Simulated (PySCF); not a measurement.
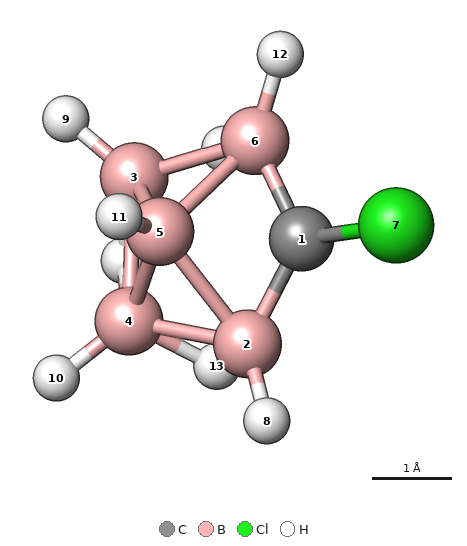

*The input geometry (ball-and-stick view, seen at a tilt; atoms are numbered from 1 in the order of the input).*

**Geometry relaxation of CH8B5Cl**

CH8B5Cl (nido-2-CB5H9 (Cl for H, site c on C)), computed with PBE0-D3(BJ)/def2-SVP geometry optimisation from the GFN2-xTB point and Hessian, gas phase (PySCF 2.14.0).

**Input file**
```
{"job": {"xc": "PBE0", "basis": "def2-SVP", "kind": "refine"}, "charge": 0, "multiplicity": 1}
C     -0.904322    -1.126387     0.040023
B     -1.168202     0.087709     0.908160
B      0.994254     0.514656    -0.877222
B      0.036674     1.332930     0.491933
B      0.606988    -0.308297     0.607839
B      0.178177    -1.063172    -1.019032
Cl    -1.534025    -2.699363     0.539298
H     -1.826207     0.092552     1.875328
H      2.062213     0.771321    -1.288860
H      0.342476     2.240567     1.169009
H      1.310706    -0.805826     1.397041
H      0.602681    -1.984067    -1.602449
H     -1.243994     1.265179     0.275833
H      0.340136     1.655822    -0.752740
H      0.198022     0.034375    -1.786063
```

The first line tells a small driver script what to run in PySCF; the rest is the geometry in Å.

Machine: 1 CPU thread, shared host.

Run as:
```bash
OMP_NUM_THREADS=1 python <driver script> task.json out
```

**Log**
```
step      E/eV     max force
  0    -17054.60872   1.2931
  1    -17054.79661   0.3078
  2    -17054.81138   0.1460
  3    -17054.81438   0.0528
  4    -17054.81455   0.0356
  5    -17054.81475   0.0114
```

**Trajectory as extended XYZ (Å, eV, eV/Å), 6 frames, from step=0 to step=5**
```
15
Properties=species:S:1:pos:R:3:forces:R:3 step=0 energy=-17054.60872
C    -0.9043   -1.1264    0.0400   -0.0200   0.1800  -0.1260
B    -1.1682    0.0877    0.9082    0.7740  -0.4700  -0.6050
B     0.9943    0.5147   -0.8772   -0.5200  -0.5280   1.0130
B     0.0367    1.3329    0.4919    0.2810  -1.2150  -0.1340
B     0.6070   -0.3083    0.6078   -1.0870  -0.5450  -0.4400
B     0.1782   -1.0632   -1.0190   -0.3050   0.4540   0.9410
Cl   -1.5340   -2.6994    0.5393    0.3710   0.5810  -0.0880
H    -1.8262    0.0926    1.8753   -0.3440   0.2890   0.6720
H     2.0622    0.7713   -1.2889    0.5250   0.2650  -0.2560
H     0.3425    2.2406    1.1690    0.1740   0.5670   0.2480
H     1.3107   -0.8058    1.3970    0.5910  -0.1460   0.5000
H     0.6027   -1.9841   -1.6024    0.4770  -0.4120  -0.5020
H    -1.2440    1.2652    0.2758   -0.3410   0.3040  -0.3320
H     0.3401    1.6558   -0.7527   -0.2980   0.4330  -0.4670
H     0.1980    0.0344   -1.7861   -0.2770   0.2420  -0.4240
15
Properties=species:S:1:pos:R:3:forces:R:3 step=1 energy=-17054.79661
C    -0.9112   -1.1258    0.0346   -0.0820  -0.0100  -0.0540
B    -1.1562    0.0900    0.9062   -0.2180  -0.0830  -0.0320
B     0.9721    0.5002   -0.8278    0.1310  -0.0740  -0.2560
B     0.0572    1.2819    0.4810   -0.1630   0.1810   0.1660
B     0.5539   -0.3921    0.6203   -0.0200   0.2560  -0.1640
B     0.1840   -1.0553   -1.0110   -0.1640  -0.1300  -0.1090
Cl   -1.4945   -2.6831    0.5574    0.0340   0.0510  -0.0070
H    -1.8175    0.1664    1.8996    0.0060   0.0480   0.0690
H     2.0515    0.7945   -1.2469    0.0600   0.0380  -0.0320
H     0.3809    2.2221    1.1432    0.0210   0.0720   0.0240
H     1.3173   -0.8405    1.4220    0.0670   0.0220   0.0330
H     0.6599   -1.9508   -1.6446    0.0770  -0.0120  -0.0320
H    -1.2527    1.2758    0.2359    0.1650  -0.0990   0.0340
H     0.2835    1.6627   -0.7962    0.0280  -0.2530   0.1730
H     0.1673    0.0620   -1.7956    0.0590  -0.0060   0.1860
15
Properties=species:S:1:pos:R:3:forces:R:3 step=2 energy=-17054.81138
C    -0.9203   -1.1251    0.0277    0.0250  -0.0070   0.0220
B    -1.1737    0.0860    0.9017   -0.0130   0.0660   0.0860
B     0.9868    0.4845   -0.8366   -0.0400   0.1200   0.0730
B     0.0507    1.2849    0.5029    0.0880   0.0030  -0.1110
B     0.5510   -0.3818    0.6124    0.0430  -0.0790   0.0760
B     0.1706   -1.0628   -1.0213    0.0880  -0.0220  -0.0590
Cl   -1.4843   -2.6811    0.5631   -0.0500  -0.0740   0.0090
H    -1.8234    0.1830    1.9082    0.0510  -0.0290  -0.0810
H     2.0632    0.7938   -1.2661   -0.0460  -0.0290   0.0240
H     0.3719    2.2396    1.1541   -0.0160  -0.0540  -0.0170
H     1.3214   -0.8285    1.4178   -0.0730   0.0150  -0.0600
H     0.6714   -1.9489   -1.6605   -0.0510   0.0580   0.0640
H    -1.2447    1.2693    0.2299    0.0140  -0.0160  -0.0010
H     0.2916    1.6295   -0.7703   -0.0180   0.0520  -0.0470
H     0.1634    0.0657   -1.7848   -0.0020  -0.0030   0.0220
15
Properties=species:S:1:pos:R:3:forces:R:3 step=3 energy=-17054.81438
C    -0.9208   -1.1263    0.0282    0.0160   0.0160   0.0010
B    -1.1697    0.0860    0.9032    0.0230   0.0090   0.0230
B     0.9832    0.4939   -0.8321    0.0010  -0.0520  -0.0090
B     0.0564    1.2858    0.4940   -0.0280  -0.0220   0.0320
B     0.5522   -0.3823    0.6134    0.0080  -0.0130   0.0140
B     0.1736   -1.0619   -1.0184    0.0330   0.0010   0.0090
Cl   -1.4959   -2.6833    0.5564    0.0040   0.0050   0.0000
H    -1.8163    0.1782    1.9079    0.0040   0.0010  -0.0100
H     2.0593    0.7964   -1.2614   -0.0050  -0.0030   0.0010
H     0.3746    2.2364    1.1490   -0.0030  -0.0050  -0.0020
H     1.3183   -0.8306    1.4167   -0.0040   0.0020  -0.0040
H     0.6724   -1.9484   -1.6519   -0.0060   0.0090   0.0030
H    -1.2400    1.2626    0.2304   -0.0250   0.0320  -0.0220
H     0.2853    1.6383   -0.7804   -0.0030  -0.0030   0.0030
H     0.1630    0.0633   -1.7768   -0.0140   0.0240  -0.0380
15
Properties=species:S:1:pos:R:3:forces:R:3 step=4 energy=-17054.81455
C    -0.9172   -1.1259    0.0304   -0.0170  -0.0140  -0.0030
B    -1.1674    0.0873    0.9044   -0.0150  -0.0120  -0.0300
B     0.9821    0.4908   -0.8338    0.0140   0.0140   0.0100
B     0.0534    1.2848    0.4948    0.0190   0.0050   0.0050
B     0.5525   -0.3837    0.6145   -0.0080   0.0210  -0.0180
B     0.1762   -1.0609   -1.0177   -0.0350   0.0060  -0.0010
Cl   -1.4943   -2.6833    0.5575    0.0080   0.0120  -0.0020
H    -1.8162    0.1786    1.9062   -0.0070   0.0060   0.0160
H     2.0584    0.7929   -1.2614    0.0070   0.0060  -0.0030
H     0.3726    2.2338    1.1506    0.0040   0.0090   0.0020
H     1.3186   -0.8308    1.4173    0.0120   0.0000   0.0080
H     0.6712   -1.9471   -1.6522    0.0120  -0.0100  -0.0110
H    -1.2423    1.2671    0.2268    0.0050  -0.0220   0.0130
H     0.2868    1.6368   -0.7781   -0.0010   0.0010  -0.0050
H     0.1612    0.0676   -1.7813    0.0020  -0.0210   0.0180
15
Properties=species:S:1:pos:R:3:forces:R:3 step=5 energy=-17054.81475
C    -0.9186   -1.1258    0.0294   -0.0020  -0.0010  -0.0010
B    -1.1691    0.0873    0.9033    0.0030  -0.0080   0.0040
B     0.9833    0.4912   -0.8326   -0.0050   0.0050  -0.0070
B     0.0549    1.2846    0.4959   -0.0040   0.0070  -0.0080
B     0.5526   -0.3831    0.6142   -0.0060  -0.0030  -0.0030
B     0.1746   -1.0609   -1.0188    0.0010  -0.0060   0.0070
Cl   -1.4934   -2.6828    0.5578   -0.0010  -0.0010   0.0000
H    -1.8170    0.1795    1.9066    0.0000   0.0000   0.0000
H     2.0592    0.7941   -1.2617    0.0010   0.0000   0.0000
H     0.3733    2.2351    1.1504    0.0000   0.0000   0.0010
H     1.3187   -0.8308    1.4172    0.0010   0.0000   0.0010
H     0.6717   -1.9471   -1.6532    0.0000   0.0000   0.0000
H    -1.2421    1.2649    0.2279    0.0070   0.0020   0.0000
H     0.2862    1.6364   -0.7786    0.0010  -0.0010   0.0030
H     0.1610    0.0654   -1.7798    0.0040   0.0060   0.0040
```

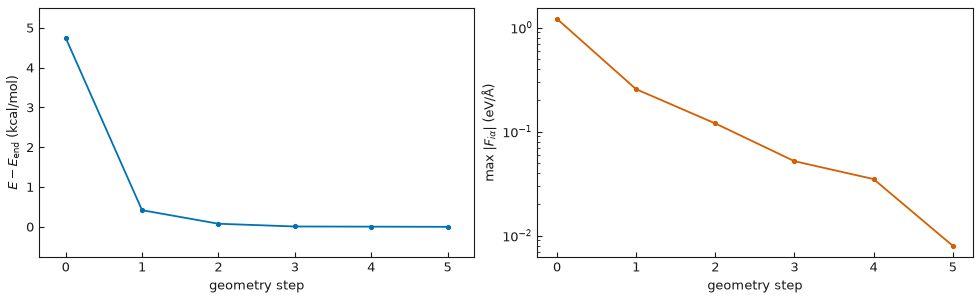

*Progress of the relaxation, step by step (steps are counted from 0).*

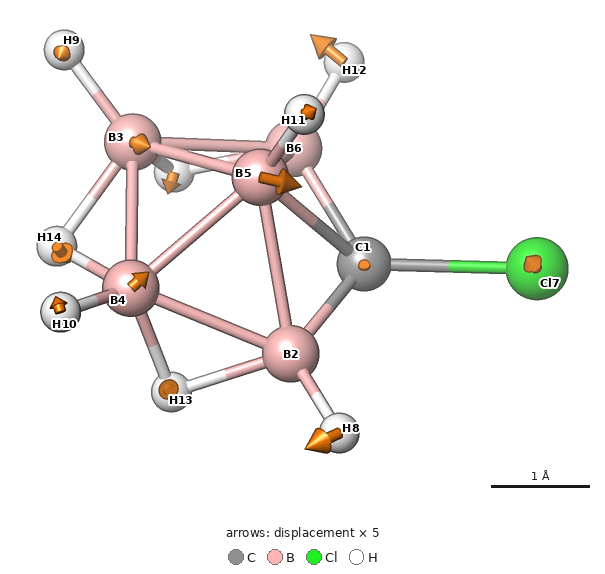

*The starting structure with the displacements as orange arrows, magnified 5 times (ball-and-stick view, seen at a tilt). The two geometries are laid on each other by the best rigid fit.*

The energy falls by 4.75 kcal/mol in 5 geometry steps. Largest force component: 1.2 eV/Å at the start, 0.008 eV/Å at the end. The largest moves after the best rigid fit, 0.093 Å, are those of H8 and H12. Largest moves by element: H 0.093 Å, B 0.093 Å, Cl 0.048 Å, C 0.018 Å. Distances before and after: C1–B5 1.810 → 1.749 Å, B3–B4 1.860 → 1.805 Å, B2–B5 1.843 → 1.808 Å, B2–H8 1.170 → 1.198 Å. Among the angles that change: H13–B4–H14 94.7° → 88.9°, C1–B5–H11 121.5° → 127.2°, B3–H14–B4 89.5° → 84.5°. (Atoms are counted from 1 in the order of the input.)

**Summary**

- outcome: converged
- total energy: −626.752887 hartree
- wall time: 75 s
- peak memory: 0.58 GiB

Hardware: one thread of Arm Neoverse V1. The machine was shared with other jobs.
